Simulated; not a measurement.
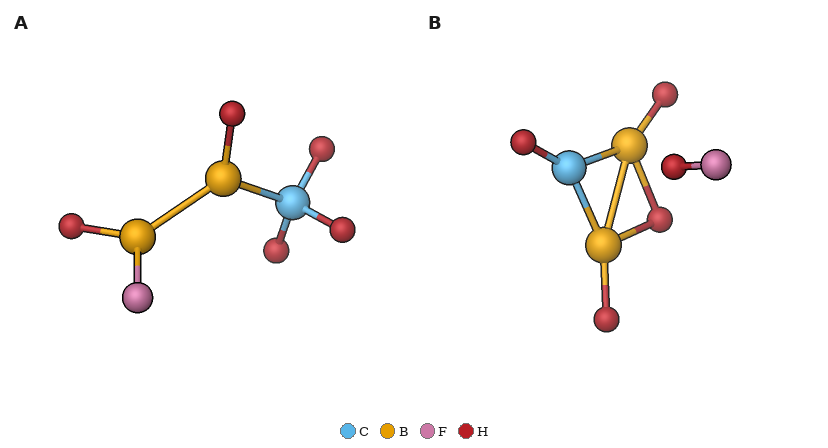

2 stationary structures of one formula. Geometries: PBE0-D4/def2-TZVP. Electronic energies: RHF-CCSD(T) (frozen core)/def2-TZVPP, without zero-point energy. No frequency run is at hand to confirm each as a minimum. Each is one conformer, not always the lowest.

### Which is lowest in energy, and by how much?

A is lowest; B lies 1.448 eV above it.

Give E(B) − E(A) in eV at these levels too: r2SCAN-D4/def2-TZVPP; PBE0-D4/def2-TZVPP; RHF-CCSD(T) (frozen core)/def2-TZVPP; ωB97M-V/def2-TZVPP; B3LYP-D4/def2-TZVPP; PBE-D4/def2-TZVPP; PBE0-D4/def2-TZVP.

| level | E(B) − E(A) (eV) |
| --- | --- |
| r2SCAN-D4/def2-TZVPP | +1.379 |
| PBE0-D4/def2-TZVPP | +1.374 |
| RHF-CCSD(T) (frozen core)/def2-TZVPP | +1.448 |
| ωB97M-V/def2-TZVPP | +1.404 |
| B3LYP-D4/def2-TZVPP | +1.524 |
| PBE-D4/def2-TZVPP | +1.266 |
| PBE0-D4/def2-TZVP | +1.412 |

Timing: 14 timed runs behind this (inputs of 9 atoms) took 1.9 to 60 s of wall time each (median 3.6 s), on 2 threads of Arm Neoverse V1. The hosts were shared, so the times are rough. The program was a development build.
